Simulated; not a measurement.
**Molecular dynamics of Si2NH9 (part 1 of 3)**

Si2NH9, computed with RKS BLYP/6-31G*.

It belongs to a series of runs on one base structure; here: dynamics from the highest image of the converged band.

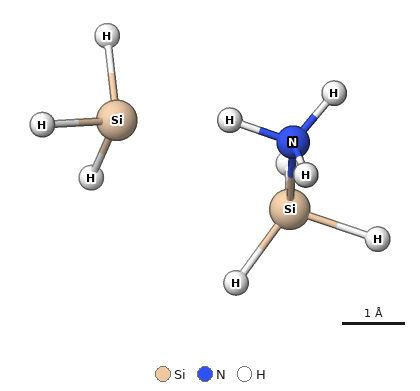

Fig. 1: The starting structure (ball-and-stick view, seen at a tilt).

### Input
```yaml
crystal:
  periodic: [false, false, false]
  atoms:
    - { symbol: Si, position_ang: [0.122485, 0.210818, 0.137106] }
    - { symbol: "N", position_ang: [-0.165115, 0.056596, 2.055201] }
    - { symbol: H, position_ang: [-1.156011, -0.108639, 2.309174] }
    - { symbol: H, position_ang: [0.184237, 0.8617, 2.609467] }
    - { symbol: H, position_ang: [1.523133, 0.555326, -0.203642] }
    - { symbol: H, position_ang: [-0.673052, 1.490656, 0.032555] }
    - { symbol: H, position_ang: [-0.586361, -0.779261, -0.710566] }
    - { symbol: Si, position_ang: [1.516912, -2.492484, 0.959584] }
    - { symbol: H, position_ang: [0.700902, -3.772994, 0.966598] }
    - { symbol: H, position_ang: [2.107502, -2.499545, -0.439787] }
    - { symbol: H, position_ang: [2.717153, -2.862899, 1.81322] }
    - { symbol: H, position_ang: [0.419411, -0.848077, 2.193789] }
basis:
  gaussian: { orbitals: "6-31G*" }
hamiltonian:
  xc: blyp
md:
  timestep: 0.5
  n_steps: 200
  ensemble: nve
  temperature: 300.0
  initial_velocities: maxwell_boltzmann
  seed: 7179
```

Run on 1 thread of Arm Neoverse V2, 24 GiB of memory available, shared host.

Run as:
```bash
dft run input.yaml --threads 1 --pin off --max-ram 2048MiB --backend cpu --events-out ev --progress --plain --runs-dir out
```

### What the program printed
```
Engine: dft, aarch64-unknown-linux-gnu
Functional definition: BLYP
  parameter beta = 0.0042
  parameter a = 0.04918
  parameter b = 0.132
  parameter c = 0.2533
  parameter d = 0.349
  exchange = b88_x(beta = beta)
  correlation = lyp_c(a = a, b = b, c = c, d = d)
1004 factors; their error is unknown
mean field evaluation 1: about -17381.2856 eV, gradient 5.1e1 eV
mean field evaluation 2: about -17373.2773 eV, gradient 7.8e1 eV
mean field evaluation 4: about -17387.1812 eV, gradient 3.7e0 eV
mean field evaluation 8: about -17387.1717 eV, gradient 1.7e-1 eV
mean field evaluation 16: about -17387.1718 eV, gradient 3.8e-5 eV
mean field -17387.17183132 eV, -638.9667793528 hartree, gradient 3.8e-5 eV, S^2 0.000000; 0 other end points of the search recorded, 0 dependent functions left out
the calculation of the forces begins
reference -17387.17219811 eV, -638.9667928318 hartree; 22, 22 occupied and 49, 49 virtual orbitals, 1004 factors
md step     0: t =     0.00 fs  T =   300.0 K  F+E_penalty+E_count = -17387.17183132 eV  E_kin = 0.387780 eV  conserved = -17386.78405133 eV  (26 SCF iters)
these checks for a lower state are left out or cut short: starts, cluster_reference, orbital_swaps, neighbouring_geometries, increment
1004 factors; their error is unknown
mean field -17387.16202597 eV, -638.9664190128 hartree, gradient 2.2e-5 eV, S^2 0.000000; 0 other end points of the search recorded, 0 dependent functions left out
the calculation of the forces begins
reference -17387.16239265 eV, -638.9664324879 hartree; 22, 22 occupied and 49, 49 virtual orbitals, 1004 factors
md step     1: t =     0.50 fs  T =   292.6 K  F+E_penalty+E_count = -17387.16202597 eV  E_kin = 0.378190 eV  conserved = -17386.78383591 eV  (29 SCF iters)
[... from here on the SCF iterations and repeated set-up lines of each step are left out, up to the last step ...]
md step     2: t =     1.00 fs  T =   272.0 K  F+E_penalty+E_count = -17387.13505713 eV  E_kin = 0.351591 eV  conserved = -17386.78346608 eV  (29 SCF iters)
md step     3: t =     1.50 fs  T =   242.4 K  F+E_penalty+E_count = -17387.09640782 eV  E_kin = 0.313370 eV  conserved = -17386.78303789 eV  (29 SCF iters)
md step     4: t =     2.00 fs  T =   208.9 K  F+E_penalty+E_count = -17387.05260267 eV  E_kin = 0.269969 eV  conserved = -17386.78263396 eV  (29 SCF iters)
md step     5: t =     2.50 fs  T =   176.1 K  F+E_penalty+E_count = -17387.00989204 eV  E_kin = 0.227579 eV  conserved = -17386.78231279 eV  (30 SCF iters)
md step     6: t =     3.00 fs  T =   147.9 K  F+E_penalty+E_count = -17386.97330215 eV  E_kin = 0.191196 eV  conserved = -17386.78210619 eV  (30 SCF iters)
md step     7: t =     3.50 fs  T =   126.9 K  F+E_penalty+E_count = -17386.94609450 eV  E_kin = 0.164072 eV  conserved = -17386.78202246 eV  (30 SCF iters)
md step     8: t =     4.00 fs  T =   114.2 K  F+E_penalty+E_count = -17386.92960724 eV  E_kin = 0.147557 eV  conserved = -17386.78205016 eV  (30 SCF iters)
md step     9: t =     4.50 fs  T =   109.3 K  F+E_penalty+E_count = -17386.92343544 eV  E_kin = 0.141276 eV  conserved = -17386.78215902 eV  (30 SCF iters)
md step    10: t =     5.00 fs  T =   111.1 K  F+E_penalty+E_count = -17386.92590829 eV  E_kin = 0.143602 eV  conserved = -17386.78230641 eV  (30 SCF iters)
md step    11: t =     5.50 fs  T =   117.8 K  F+E_penalty+E_count = -17386.93476995 eV  E_kin = 0.152324 eV  conserved = -17386.78244578 eV  (30 SCF iters)
md step    12: t =     6.00 fs  T =   127.9 K  F+E_penalty+E_count = -17386.94789857 eV  E_kin = 0.165353 eV  conserved = -17386.78254511 eV  (29 SCF iters)
md step    13: t =     6.50 fs  T =   140.2 K  F+E_penalty+E_count = -17386.96378820 eV  E_kin = 0.181183 eV  conserved = -17386.78260524 eV  (29 SCF iters)
md step    14: t =     7.00 fs  T =   153.8 K  F+E_penalty+E_count = -17386.98151917 eV  E_kin = 0.198853 eV  conserved = -17386.78266573 eV  (29 SCF iters)
md step    15: t =     7.50 fs  T =   168.2 K  F+E_penalty+E_count = -17387.00015345 eV  E_kin = 0.217369 eV  conserved = -17386.78278440 eV  (28 SCF iters)
md step    16: t =     8.00 fs  T =   181.7 K  F+E_penalty+E_count = -17387.01789418 eV  E_kin = 0.234905 eV  conserved = -17386.78298949 eV  (27 SCF iters)
md step    17: t =     8.50 fs  T =   192.2 K  F+E_penalty+E_count = -17387.03168396 eV  E_kin = 0.248437 eV  conserved = -17386.78324704 eV  (27 SCF iters)
md step    18: t =     9.00 fs  T =   196.7 K  F+E_penalty+E_count = -17387.03774728 eV  E_kin = 0.254284 eV  conserved = -17386.78346367 eV  (27 SCF iters)
md step    19: t =     9.50 fs  T =   193.0 K  F+E_penalty+E_count = -17387.03299097 eV  E_kin = 0.249454 eV  conserved = -17386.78353724 eV  (29 SCF iters)
md step    20: t =    10.00 fs  T =   180.4 K  F+E_penalty+E_count = -17387.01654565 eV  E_kin = 0.233136 eV  conserved = -17386.78340959 eV  (28 SCF iters)
md step    21: t =    10.50 fs  T =   160.6 K  F+E_penalty+E_count = -17386.99063858 eV  E_kin = 0.207544 eV  conserved = -17386.78309503 eV  (30 SCF iters)
md step    22: t =    11.00 fs  T =   137.5 K  F+E_penalty+E_count = -17386.96036705 eV  E_kin = 0.177695 eV  conserved = -17386.78267209 eV  (29 SCF iters)
md step    23: t =    11.50 fs  T =   116.2 K  F+E_penalty+E_count = -17386.93247237 eV  E_kin = 0.150217 eV  conserved = -17386.78225521 eV  (29 SCF iters)
md step    24: t =    12.00 fs  T =   101.8 K  F+E_penalty+E_count = -17386.91355429 eV  E_kin = 0.131596 eV  conserved = -17386.78195863 eV  (29 SCF iters)
md step    25: t =    12.50 fs  T =    97.8 K  F+E_penalty+E_count = -17386.90828486 eV  E_kin = 0.126421 eV  conserved = -17386.78186358 eV  (29 SCF iters)
md step    26: t =    13.00 fs  T =   105.3 K  F+E_penalty+E_count = -17386.91813663 eV  E_kin = 0.136141 eV  conserved = -17386.78199513 eV  (29 SCF iters)
md step    27: t =    13.50 fs  T =   122.8 K  F+E_penalty+E_count = -17386.94098811 eV  E_kin = 0.158673 eV  conserved = -17386.78231499 eV  (29 SCF iters)
md step    28: t =    14.00 fs  T =   146.2 K  F+E_penalty+E_count = -17386.97171419 eV  E_kin = 0.188980 eV  conserved = -17386.78273467 eV  (29 SCF iters)
md step    29: t =    14.50 fs  T =   170.5 K  F+E_penalty+E_count = -17387.00356155 eV  E_kin = 0.220418 eV  conserved = -17386.78314403 eV  (29 SCF iters)
md step    30: t =    15.00 fs  T =   190.7 K  F+E_penalty+E_count = -17387.02988185 eV  E_kin = 0.246441 eV  conserved = -17386.78344077 eV  (30 SCF iters)
md step    31: t =    15.50 fs  T =   202.8 K  F+E_penalty+E_count = -17387.04575160 eV  E_kin = 0.262196 eV  conserved = -17386.78355591 eV  (30 SCF iters)
md step    32: t =    16.00 fs  T =   205.5 K  F+E_penalty+E_count = -17387.04908426 eV  E_kin = 0.265616 eV  conserved = -17386.78346846 eV  (30 SCF iters)
md step    33: t =    16.50 fs  T =   199.4 K  F+E_penalty+E_count = -17387.04096731 eV  E_kin = 0.257751 eV  conserved = -17386.78321600 eV  (30 SCF iters)
md step    34: t =    17.00 fs  T =   187.4 K  F+E_penalty+E_count = -17387.02507540 eV  E_kin = 0.242186 eV  conserved = -17386.78288985 eV  (30 SCF iters)
md step    35: t =    17.50 fs  T =   173.0 K  F+E_penalty+E_count = -17387.00625898 eV  E_kin = 0.223656 eV  conserved = -17386.78260346 eV  (30 SCF iters)
md step    36: t =    18.00 fs  T =   159.6 K  F+E_penalty+E_count = -17386.98880184 eV  E_kin = 0.206360 eV  conserved = -17386.78244171 eV  (27 SCF iters)
md step    37: t =    18.50 fs  T =   149.1 K  F+E_penalty+E_count = -17386.97512882 eV  E_kin = 0.192711 eV  conserved = -17386.78241808 eV  (29 SCF iters)
md step    38: t =    19.00 fs  T =   141.7 K  F+E_penalty+E_count = -17386.96558039 eV  E_kin = 0.183103 eV  conserved = -17386.78247739 eV  (30 SCF iters)
md step    39: t =    19.50 fs  T =   136.7 K  F+E_penalty+E_count = -17386.95921745 eV  E_kin = 0.176676 eV  conserved = -17386.78254125 eV  (30 SCF iters)
md step    40: t =    20.00 fs  T =   133.4 K  F+E_penalty+E_count = -17386.95500073 eV  E_kin = 0.172444 eV  conserved = -17386.78255684 eV  (28 SCF iters)
md step    41: t =    20.50 fs  T =   131.6 K  F+E_penalty+E_count = -17386.95260614 eV  E_kin = 0.170088 eV  conserved = -17386.78251853 eV  (29 SCF iters)
md step    42: t =    21.00 fs  T =   131.6 K  F+E_penalty+E_count = -17386.95253661 eV  E_kin = 0.170079 eV  conserved = -17386.78245737 eV  (29 SCF iters)
md step    43: t =    21.50 fs  T =   134.0 K  F+E_penalty+E_count = -17386.95566734 eV  E_kin = 0.173251 eV  conserved = -17386.78241651 eV  (29 SCF iters)
md step    44: t =    22.00 fs  T =   139.4 K  F+E_penalty+E_count = -17386.96258797 eV  E_kin = 0.180158 eV  conserved = -17386.78243001 eV  (29 SCF iters)
md step    45: t =    22.50 fs  T =   147.4 K  F+E_penalty+E_count = -17386.97306636 eV  E_kin = 0.190553 eV  conserved = -17386.78251298 eV  (29 SCF iters)
md step    46: t =    23.00 fs  T =   157.2 K  F+E_penalty+E_count = -17386.98579895 eV  E_kin = 0.203137 eV  conserved = -17386.78266211 eV  (28 SCF iters)
md step    47: t =    23.50 fs  T =   166.8 K  F+E_penalty+E_count = -17386.99846516 eV  E_kin = 0.215606 eV  conserved = -17386.78285883 eV  (28 SCF iters)
md step    48: t =    24.00 fs  T =   174.0 K  F+E_penalty+E_count = -17387.00803934 eV  E_kin = 0.224968 eV  conserved = -17386.78307099 eV  (28 SCF iters)
md step    49: t =    24.50 fs  T =   176.4 K  F+E_penalty+E_count = -17387.01131822 eV  E_kin = 0.228063 eV  conserved = -17386.78325473 eV  (28 SCF iters)
md step    50: t =    25.00 fs  T =   172.0 K  F+E_penalty+E_count = -17387.00563568 eV  E_kin = 0.222279 eV  conserved = -17386.78335651 eV  (29 SCF iters)
md step    51: t =    25.50 fs  T =   159.7 K  F+E_penalty+E_count = -17386.98971239 eV  E_kin = 0.206391 eV  conserved = -17386.78332181 eV  (29 SCF iters)
md step    52: t =    26.00 fs  T =   140.3 K  F+E_penalty+E_count = -17386.96448142 eV  E_kin = 0.181366 eV  conserved = -17386.78311508 eV  (28 SCF iters)
md step    53: t =    26.50 fs  T =   116.7 K  F+E_penalty+E_count = -17386.93357576 eV  E_kin = 0.150829 eV  conserved = -17386.78274689 eV  (28 SCF iters)
md step    54: t =    27.00 fs  T =    93.4 K  F+E_penalty+E_count = -17386.90308141 eV  E_kin = 0.120790 eV  conserved = -17386.78229140 eV  (29 SCF iters)
md step    55: t =    27.50 fs  T =    76.2 K  F+E_penalty+E_count = -17386.88032240 eV  E_kin = 0.098447 eV  conserved = -17386.78187531 eV  (27 SCF iters)
md step    56: t =    28.00 fs  T =    69.8 K  F+E_penalty+E_count = -17386.87189139 eV  E_kin = 0.090262 eV  conserved = -17386.78162961 eV  (29 SCF iters)
md step    57: t =    28.50 fs  T =    77.4 K  F+E_penalty+E_count = -17386.88166015 eV  E_kin = 0.100032 eV  conserved = -17386.78162787 eV  (29 SCF iters)
md step    58: t =    29.00 fs  T =    98.9 K  F+E_penalty+E_count = -17386.90967813 eV  E_kin = 0.127827 eV  conserved = -17386.78185158 eV  (29 SCF iters)
md step    59: t =    29.50 fs  T =   131.7 K  F+E_penalty+E_count = -17386.95247199 eV  E_kin = 0.170270 eV  conserved = -17386.78220247 eV  (29 SCF iters)
md step    60: t =    30.00 fs  T =   171.7 K  F+E_penalty+E_count = -17387.00454951 eV  E_kin = 0.221997 eV  conserved = -17386.78255232 eV  (29 SCF iters)
md step    61: t =    30.50 fs  T =   214.7 K  F+E_penalty+E_count = -17387.06036198 eV  E_kin = 0.277563 eV  conserved = -17386.78279851 eV  (29 SCF iters)
md step    62: t =    31.00 fs  T =   257.6 K  F+E_penalty+E_count = -17387.11590416 eV  E_kin = 0.333010 eV  conserved = -17386.78289427 eV  (29 SCF iters)
md step    63: t =    31.50 fs  T =   299.1 K  F+E_penalty+E_count = -17387.16947497 eV  E_kin = 0.386623 eV  conserved = -17386.78285220 eV  (28 SCF iters)
md step    64: t =    32.00 fs  T =   339.5 K  F+E_penalty+E_count = -17387.22155298 eV  E_kin = 0.438829 eV  conserved = -17386.78272421 eV  (28 SCF iters)
md step    65: t =    32.50 fs  T =   380.2 K  F+E_penalty+E_count = -17387.27404811 eV  E_kin = 0.491465 eV  conserved = -17386.78258355 eV  (28 SCF iters)
md step    66: t =    33.00 fs  T =   423.0 K  F+E_penalty+E_count = -17387.32922961 eV  E_kin = 0.546719 eV  conserved = -17386.78251049 eV  (27 SCF iters)
md step    67: t =    33.50 fs  T =   468.8 K  F+E_penalty+E_count = -17387.38854732 eV  E_kin = 0.605960 eV  conserved = -17386.78258683 eV  (29 SCF iters)
md step    68: t =    34.00 fs  T =   517.2 K  F+E_penalty+E_count = -17387.45145434 eV  E_kin = 0.668564 eV  conserved = -17386.78289057 eV  (28 SCF iters)
md step    69: t =    34.50 fs  T =   565.4 K  F+E_penalty+E_count = -17387.51434318 eV  E_kin = 0.730865 eV  conserved = -17386.78347770 eV  (28 SCF iters)
md step    70: t =    35.00 fs  T =   607.7 K  F+E_penalty+E_count = -17387.56985909 eV  E_kin = 0.785508 eV  conserved = -17386.78435074 eV  (28 SCF iters)
md step    71: t =    35.50 fs  T =   635.7 K  F+E_penalty+E_count = -17387.60709774 eV  E_kin = 0.821700 eV  conserved = -17386.78539747 eV  (28 SCF iters)
md step    72: t =    36.00 fs  T =   639.9 K  F+E_penalty+E_count = -17387.61352209 eV  E_kin = 0.827192 eV  conserved = -17386.78633056 eV  (28 SCF iters)
md step    73: t =    36.50 fs  T =   613.3 K  F+E_penalty+E_count = -17387.57946159 eV  E_kin = 0.792804 eV  conserved = -17386.78665800 eV  (28 SCF iters)
md step    74: t =    37.00 fs  T =   556.6 K  F+E_penalty+E_count = -17387.50531105 eV  E_kin = 0.719476 eV  conserved = -17386.78583487 eV  (28 SCF iters)
md step    75: t =    37.50 fs  T =   483.7 K  F+E_penalty+E_count = -17387.40893246 eV  E_kin = 0.625252 eV  conserved = -17386.78368065 eV  (26 SCF iters)
md step    76: t =    38.00 fs  T =   422.5 K  F+E_penalty+E_count = -17387.32699783 eV  E_kin = 0.546077 eV  conserved = -17386.78092094 eV  (28 SCF iters)
md step    77: t =    38.50 fs  T =   405.4 K  F+E_penalty+E_count = -17387.30311202 eV  E_kin = 0.523967 eV  conserved = -17386.77914540 eV  (28 SCF iters)
md step    78: t =    39.00 fs  T =   452.3 K  F+E_penalty+E_count = -17387.36435058 eV  E_kin = 0.584675 eV  conserved = -17386.77967557 eV  (28 SCF iters)
md step    79: t =    39.50 fs  T =   557.2 K  F+E_penalty+E_count = -17387.50251300 eV  E_kin = 0.720231 eV  conserved = -17386.78228170 eV  (28 SCF iters)
md step    80: t =    40.00 fs  T =   690.2 K  F+E_penalty+E_count = -17387.67748839 eV  E_kin = 0.892109 eV  conserved = -17386.78537930 eV  (28 SCF iters)
md step    81: t =    40.50 fs  T =   814.3 K  F+E_penalty+E_count = -17387.84007379 eV  E_kin = 1.052617 eV  conserved = -17386.78745659 eV  (28 SCF iters)
md step    82: t =    41.00 fs  T =   902.5 K  F+E_penalty+E_count = -17387.95464914 eV  E_kin = 1.166628 eV  conserved = -17386.78802130 eV  (28 SCF iters)
md step    83: t =    41.50 fs  T =   944.1 K  F+E_penalty+E_count = -17388.00780706 eV  E_kin = 1.220387 eV  conserved = -17386.78742027 eV  (28 SCF iters)
md step    84: t =    42.00 fs  T =   942.4 K  F+E_penalty+E_count = -17388.00440698 eV  E_kin = 1.218161 eV  conserved = -17386.78624569 eV  (28 SCF iters)
md step    85: t =    42.50 fs  T =   908.4 K  F+E_penalty+E_count = -17387.95920284 eV  E_kin = 1.174238 eV  conserved = -17386.78496509 eV  (28 SCF iters)
md step    86: t =    43.00 fs  T =   855.6 K  F+E_penalty+E_count = -17387.88973777 eV  E_kin = 1.105899 eV  conserved = -17386.78383901 eV  (28 SCF iters)
md step    87: t =    43.50 fs  T =   796.1 K  F+E_penalty+E_count = -17387.81206513 eV  E_kin = 1.029080 eV  conserved = -17386.78298537 eV  (28 SCF iters)
md step    88: t =    44.00 fs  T =   739.8 K  F+E_penalty+E_count = -17387.73867281 eV  E_kin = 0.956240 eV  conserved = -17386.78243295 eV  (28 SCF iters)
md step    89: t =    44.50 fs  T =   692.9 K  F+E_penalty+E_count = -17387.67782789 eV  E_kin = 0.895677 eV  conserved = -17386.78215108 eV  (28 SCF iters)
md step    90: t =    45.00 fs  T =   659.0 K  F+E_penalty+E_count = -17387.63389769 eV  E_kin = 0.851834 eV  conserved = -17386.78206389 eV  (29 SCF iters)
md step    91: t =    45.50 fs  T =   639.3 K  F+E_penalty+E_count = -17387.60839464 eV  E_kin = 0.826321 eV  conserved = -17386.78207377 eV  (28 SCF iters)
md step    92: t =    46.00 fs  T =   633.8 K  F+E_penalty+E_count = -17387.60136332 eV  E_kin = 0.819264 eV  conserved = -17386.78209913 eV  (29 SCF iters)
md step    93: t =    46.50 fs  T =   642.4 K  F+E_penalty+E_count = -17387.61253411 eV  E_kin = 0.830424 eV  conserved = -17386.78210991 eV  (28 SCF iters)
md step    94: t =    47.00 fs  T =   665.0 K  F+E_penalty+E_count = -17387.64174838 eV  E_kin = 0.859619 eV  conserved = -17386.78212976 eV  (28 SCF iters)
md step    95: t =    47.50 fs  T =   701.2 K  F+E_penalty+E_count = -17387.68861635 eV  E_kin = 0.906410 eV  conserved = -17386.78220674 eV  (28 SCF iters)
md step    96: t =    48.00 fs  T =   750.0 K  F+E_penalty+E_count = -17387.75184784 eV  E_kin = 0.969474 eV  conserved = -17386.78237430 eV  (28 SCF iters)
md step    97: t =    48.50 fs  T =   809.4 K  F+E_penalty+E_count = -17387.82880496 eV  E_kin = 1.046167 eV  conserved = -17386.78263802 eV  (28 SCF iters)
md step    98: t =    49.00 fs  T =   876.1 K  F+E_penalty+E_count = -17387.91544530 eV  E_kin = 1.132444 eV  conserved = -17386.78300132 eV  (28 SCF iters)
md step    99: t =    49.50 fs  T =   946.0 K  F+E_penalty+E_count = -17388.00632666 eV  E_kin = 1.222836 eV  conserved = -17386.78349108 eV  (28 SCF iters)
md step   100: t =    50.00 fs  T =  1013.6 K  F+E_penalty+E_count = -17388.09429895 eV  E_kin = 1.310144 eV  conserved = -17386.78415452 eV  (28 SCF iters)
md step   101: t =    50.50 fs  T =  1071.4 K  F+E_penalty+E_count = -17388.16996185 eV  E_kin = 1.384955 eV  conserved = -17386.78500676 eV  (28 SCF iters)
md step   102: t =    51.00 fs  T =  1110.7 K  F+E_penalty+E_count = -17388.22167776 eV  E_kin = 1.435739 eV  conserved = -17386.78593828 eV  (28 SCF iters)
md step   103: t =    51.50 fs  T =  1122.4 K  F+E_penalty+E_count = -17388.23741528 eV  E_kin = 1.450760 eV  conserved = -17386.78665492 eV  (28 SCF iters)
md step   104: t =    52.00 fs  T =  1100.6 K  F+E_penalty+E_count = -17388.20930631 eV  E_kin = 1.422617 eV  conserved = -17386.78668928 eV  (28 SCF iters)
md step   105: t =    52.50 fs  T =  1048.2 K  F+E_penalty+E_count = -17388.14046453 eV  E_kin = 1.354864 eV  conserved = -17386.78560021 eV  (28 SCF iters)
md step   106: t =    53.00 fs  T =   980.6 K  F+E_penalty+E_count = -17388.05088274 eV  E_kin = 1.267492 eV  conserved = -17386.78339060 eV  (28 SCF iters)
md step   107: t =    53.50 fs  T =   924.8 K  F+E_penalty+E_count = -17387.97631691 eV  E_kin = 1.195420 eV  conserved = -17386.78089683 eV  (28 SCF iters)
md step   108: t =    54.00 fs  T =   909.6 K  F+E_penalty+E_count = -17387.95525651 eV  E_kin = 1.175731 eV  conserved = -17386.77952580 eV  (28 SCF iters)
```

The BLYP/6-31G* dynamics run behind this (12 atoms in its input) took 7.1 min on one thread of Arm Neoverse V2. The machine was shared, so the time is rough. The program was a development build.
